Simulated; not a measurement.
```xyz
8
charge -1, multiplicity 1
C    -0.5948    0.9163   -0.6968
C    -0.3894   -0.5367   -0.4043
Si    0.6558   -1.1810    0.7759
H    -1.6577    1.1855   -0.5852
H    -0.3700    1.1323   -1.7540
H    -0.0223    1.6587   -0.0999
H     1.5992   -0.5177    1.7847
H     0.7792   -2.6575    0.9797
```

What structure does this define?

It has 8 atoms: 2 carbon, 5 hydrogen and 1 silicon (C2H5Si(-)). The point group is Cs. Coordination: 1 C tetrahedral; 1 C bent; 1 Si trigonal planar.

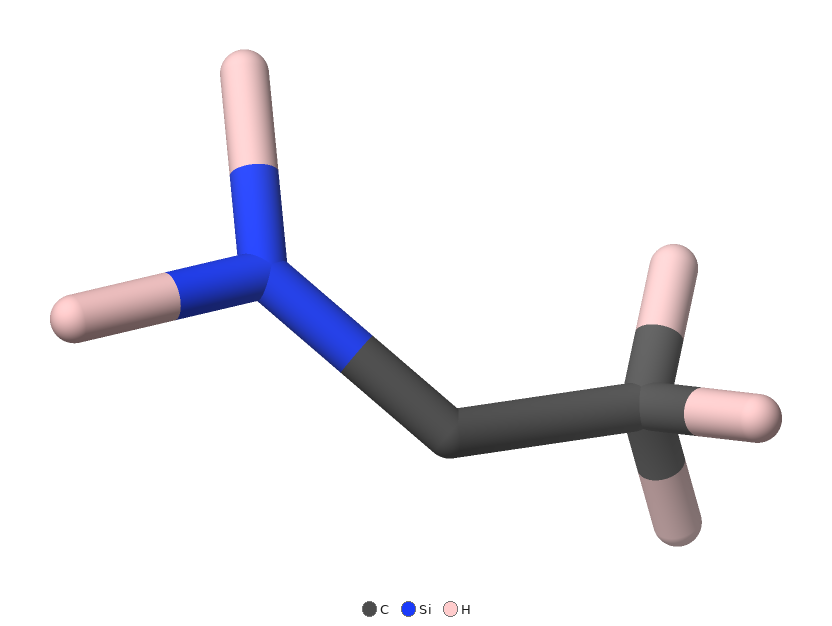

The picture comes from a calculation with the program.

Cost: the wB97M-V/def2-TZVPPD run behind this (8 atoms in its input) took 3.3 s (wall time) on 2 threads of AMD EPYC 9R45. The host was shared, so the time is rough. The program was a development build.
